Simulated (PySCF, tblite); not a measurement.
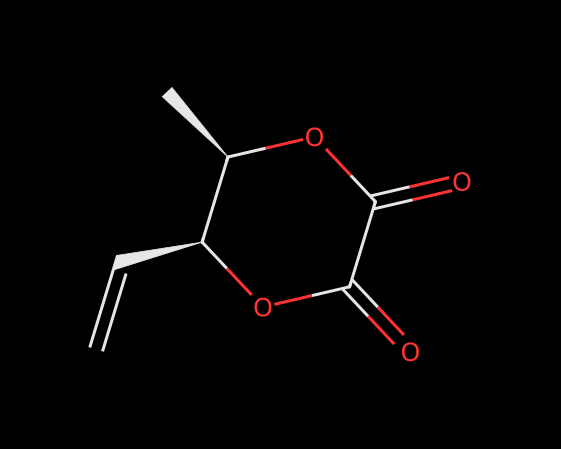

Skeletal drawing of a molecule.

Give its SMILES.

Answer. C=C[C@@H]1OC(=O)C(=O)O[C@@H]1C

Give the formula, hydrogens included.

Answer. C7H8O4.

An optimisation with GFN2-xTB gave a structure of which point group?

Answer. C1.

The parts below concern this one geometry. Atoms keep their numbers from picture to picture. Computed geometry: GFN2-xTB optimisation. A GFN2-xTB frequency run at this geometry shows a minimum.

## Geometry

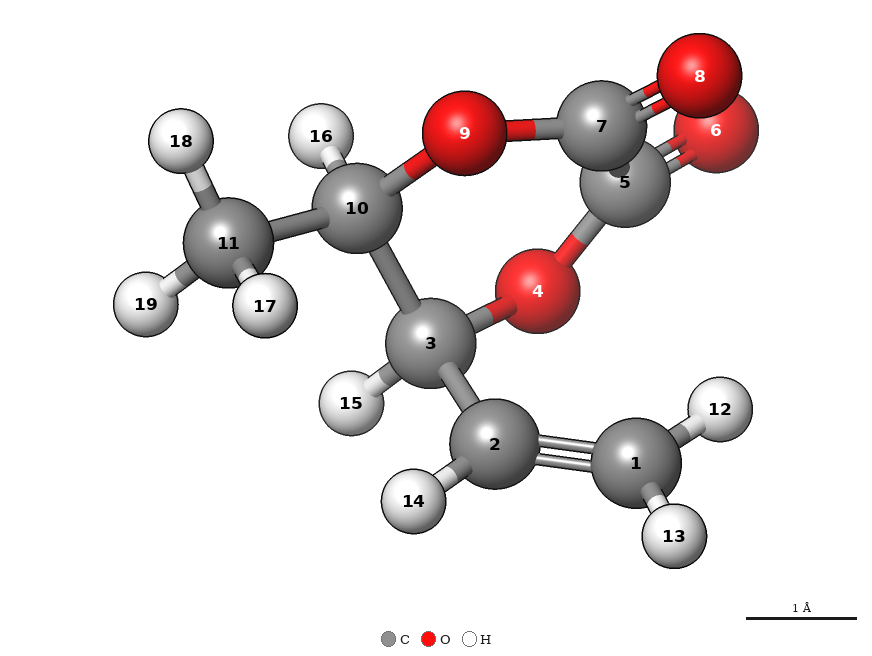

A GFN2-xTB frequency run at this geometry shows a minimum.

Which atoms are bonded, and how long are the bonds? Leave out bonds to hydrogen.

```json
{"bond": "C1–C2", "length (Å)": "1.319", "order": "double"}
{"bond": "C2–C3", "length (Å)": "1.506", "order": "single"}
{"bond": "C3–O4", "length (Å)": "1.424", "order": "single"}
{"bond": "C3–C10", "length (Å)": "1.540", "order": "single"}
{"bond": "O4–C5", "length (Å)": "1.341", "order": "single"}
{"bond": "C5–O6", "length (Å)": "1.196", "order": "double"}
{"bond": "C5–C7", "length (Å)": "1.546", "order": "single"}
{"bond": "C7–O8", "length (Å)": "1.196", "order": "double"}
{"bond": "C7–O9", "length (Å)": "1.339", "order": "single"}
{"bond": "O9–C10", "length (Å)": "1.427", "order": "single"}
{"bond": "C10–C11", "length (Å)": "1.520", "order": "single"}
```

## Ring current

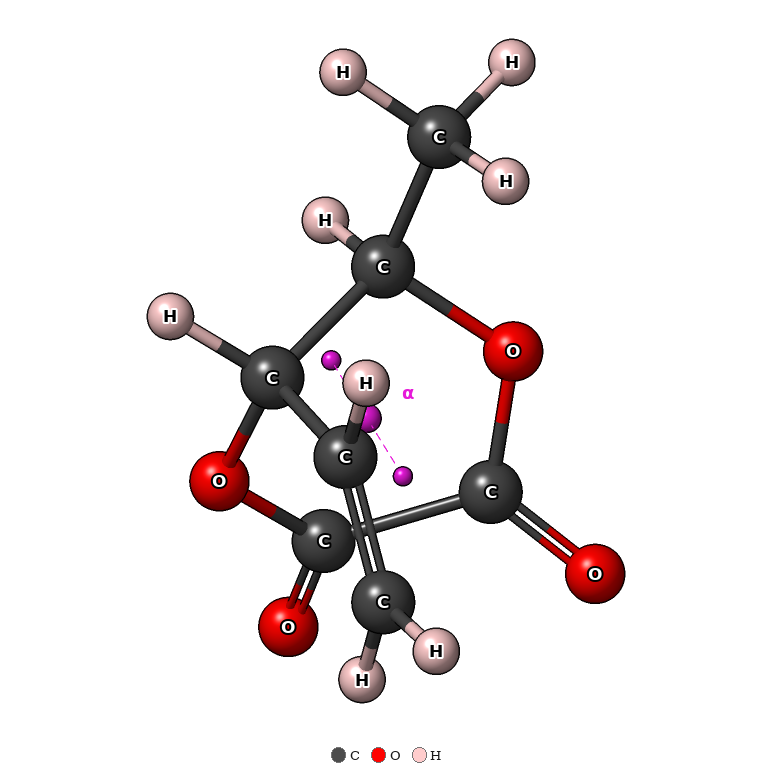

The small points mark where nucleus-independent chemical shifts (NICS) were computed: at the centre of each lettered ring and 1 Å above and below it. A GFN2-xTB frequency run at this geometry shows a minimum. Method: GIAO PBE0/pcSseg-1 NMR shielding, non-relativistic, gas phase (PySCF 2.14.0).

Give NICS(0), NICS(1) and the out-of-plane component NICS(1)zz for each ring (means of the two sides).

```json
{"ring": "α", "members": "C4O2", "NICS(0)": "−1.1", "NICS(1)": "−2.4", "NICS(1)zz": "−2.3"}
```

Values in ppm.

What do the values say about the ring currents?

Answer. Ring α: weak, as in a non-aromatic ring. NICS is one index among several.

## NMR shielding

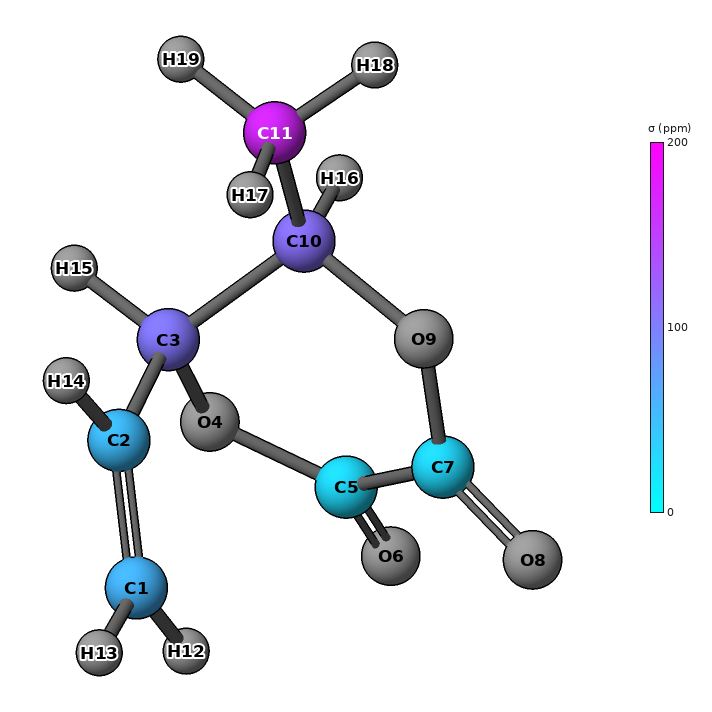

Atoms are coloured by their isotropic NMR shieldings (C only, the others grey). A GFN2-xTB frequency run at this geometry shows a minimum. Method: GIAO PBE0/pcSseg-1 NMR shielding, non-relativistic, gas phase (PySCF 2.14.0).

Which C atom is the most shielded (lowest chemical shift)?

Answer. C11 (168.2 ppm).

Which C atom is the least shielded (highest chemical shift)?

Answer. C5 (26.4 ppm).

How wide is the range of C shifts?

Answer. 141.8 ppm.

List the isotropic NMR shieldings of the C atoms.

```tsv
atom	σ (ppm)
C1	56.2
C2	50.0
C3	104.2
C5	26.4
C7	27.8
C10	109.4
C11	168.2
```

## Dipole moment

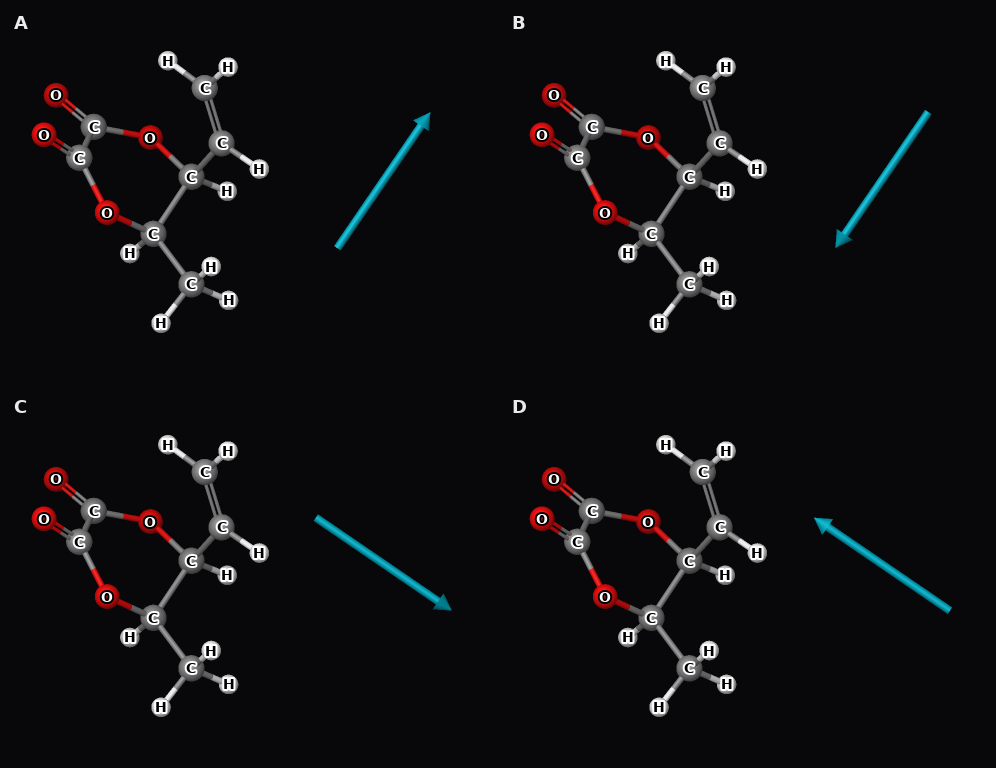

The same molecule four times, each with an arrow. A GFN2-xTB frequency run at this geometry shows a minimum. Level of theory: PBE0/pcSseg-1, gas phase (PySCF 2.14.0).

Which arrow points along the dipole moment, from the negative to the positive end?

Answer. C. The dipole moment is 6.44 D.

Cost: one of the runs behind this, the PBE0/pcSseg-1 NMR shielding run (19 atoms in its input), took 46 s (wall time) on one thread (processor not recorded).
